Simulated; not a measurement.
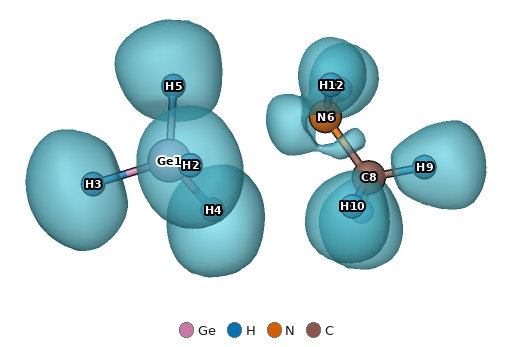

*GeH4···CH5N. Isosurface of the electron localisation function at 0.8 (cyan), seen across its widest extent. Only the valence region is drawn (cores and ρ < 0.01 e/Å³ removed).*

All numbers below come from an electronic-structure code, RKS PBE0/def2-mTZVP.

The calculation's input:

```
crystal:
  periodic: [false, false, false]
  atoms:
    - { symbol: Ge, position_ang: [0.461203, -0.004809, -0.242374] }
    - { symbol: H, position_ang: [0.248903, -0.246993, 1.269691] }
    - { symbol: H, position_ang: [1.975523, -0.045168, -0.531331] }
    - { symbol: H, position_ang: [-0.092394, 1.359675, -0.658699] }
    - { symbol: H, position_ang: [-0.21804, -1.137109, -1.024309] }
    - { symbol: "N", position_ang: [-2.331938, -0.044597, 1.128362] }
    - { symbol: H, position_ang: [-3.074144, -0.690044, 0.873936] }
    - { symbol: C, position_ang: [-2.815102, 0.973097, 2.046786] }
    - { symbol: H, position_ang: [-3.320934, 0.588921, 2.94295] }
    - { symbol: H, position_ang: [-1.967485, 1.583401, 2.375273] }
    - { symbol: H, position_ang: [-3.510191, 1.643426, 1.534514] }
    - { symbol: H, position_ang: [-1.567401, -0.582299, 1.574802] }
basis:
  gaussian: { orbitals: def2-mTZVP }
hamiltonian:
  xc: pbe0
relax:
  f_tol: 0.03
  max_steps: 50
output:
  orbitals: {}
```

Run with:

```sh
dft run input.yaml --threads 2 --pin off --max-ram 3072MiB --backend cpu --events-out ev --progress --plain --runs-dir out
```

The fields are those of the run's last geometry, not of the input's.

Question: What do the ELF domains correspond to?

Answer: The surface consists of seven regions around hydrogen nuclei and one joined region spread over several atoms (H, N), in which their bonds and any lone pairs are merged.

Values along some short contacts:
Ge1···N6 (3.15 Å): the ELF dips to about 0.05 between them. C–N (1.46 Å): the ELF peaks at about 0.95 between the atoms; a shared electron pair.

Time and hardware: the PBE0/def2-mTZVP relaxation behind this (12 atoms in its input) took 38 s on 2 threads of Arm Neoverse V1, with a peak memory of 0.21 GiB. The host was shared, so the time is rough. The program was a development build.
